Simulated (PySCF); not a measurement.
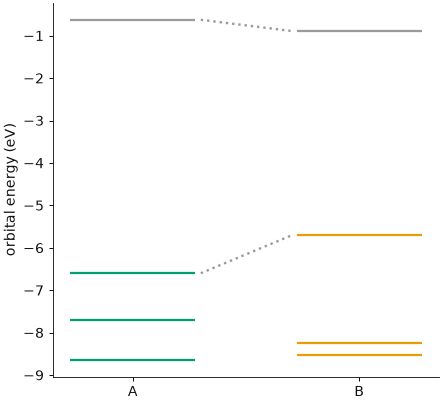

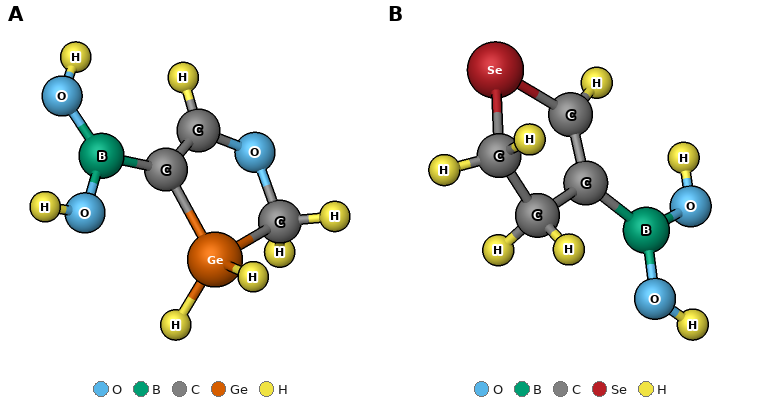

Related molecules: A is C₃H₇BGeO₃, SMILES OB(O)[C]1=CO[CH2][GeH2]1, singlet; B is C₄H₇BO₂Se, SMILES OB(O)C1=C[Se]CC1. Frontier orbital energies, B3LYP/def2-SVPD with PySCF, at a GFN2-xTB geometry (no frequency check); drawn are at most three filled levels and, in grey, the LUMO with any level within 0.03 eV of it; dotted lines join the HOMOs and the LUMOs.

What does the change do to the frontier levels?

From A to B the HOMO rises by 0.89 eV and the LUMO falls by 0.26 eV, so the separation goes from 5.97 to 4.82 eV.

Caveats, for all or some of the runs: one conformer of a flexible molecule; spin-orbit coupling is left out, and with Se it can shift these levels and split any degenerate set; the tight-binding geometry is rougher than a DFT one and adds to the error.

Run times: of two timed runs behind this (TDDFT B3LYP/def2-SVPD; inputs of 15 atoms), the shorter took 1.7 min of wall time and the longer 1.8 min, on one thread of Arm Neoverse N1. The hosts were shared with other jobs, which can slow a run.
